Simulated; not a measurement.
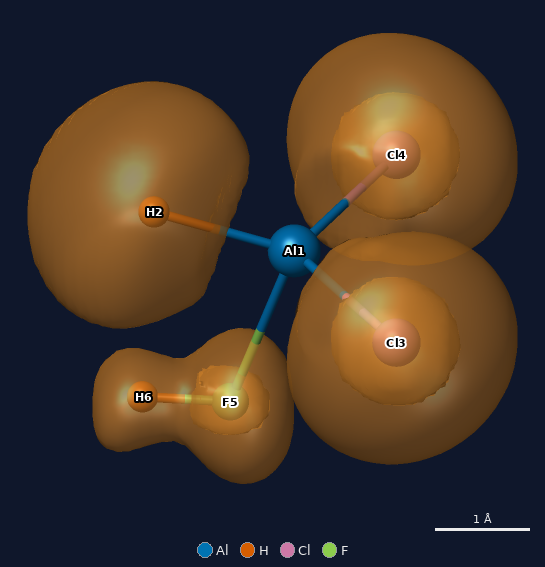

AlCl$_{2}$FH$_{2}$. Isosurface of the ELF at 0.75 (orange), seen at an oblique angle. Only the valence region is drawn (cores and ρ < 0.01 e/Å³ removed).

Level of theory: RKS B3LYP-D4/def2-SVP.

The calculation's input:

```
crystal:
  periodic: [false, false, false]
  atoms:
    - { symbol: Al, position_ang: [0.003573, 0.210626, -0.112854] }
    - { symbol: H, position_ang: [0.010414, 0.240881, 1.451659] }
    - { symbol: Cl, position_ang: [1.814114, 0.318159, -1.161259] }
    - { symbol: Cl, position_ang: [-1.813557, 0.247375, -1.153286] }
    - { symbol: F, position_ang: [0.054977, -2.327227, 1.242023] }
    - { symbol: H, position_ang: [0.05828, -1.588313, 1.805716] }
basis:
  gaussian: { orbitals: def2-SVP }
hamiltonian:
  xc: b3lyp
  dispersion: d4
relax:
  f_tol: 0.03
  max_steps: 50
output:
  orbitals: {}
```

Launched as:

```sh
dft run input.yaml --threads 1 --pin off --max-ram 2048MiB --backend cpu --events-out ev --progress --plain --runs-dir out
```

The fields are those of the run's last geometry, not of the input's.

### Where are the electrons localised?

The surface consists of one region around a hydrogen nucleus, two regions on Cl in which the atom's valence shell and bonds are merged and one joined region spread over several atoms (F, H), in which their bonds and any lone pairs are merged.

Values along some short contacts:
Al–F (2.05 Å): the ELF peaks at about 0.90 in the valence shell of F, 0.6 Å from its nucleus, and is about 0.30 at the midpoint. Al–Cl (2.11 Å): the ELF peaks at about 0.90 in the valence shell of Cl, 0.9 Å from its nucleus, and is about 0.80 at the midpoint.

The B3LYP-D4/def2-SVP relaxation behind this (6 atoms in its input) needed 34 s on one thread of Arm Neoverse V1, with a peak memory of 0.17 GiB. The host was shared, and the program was a development build.
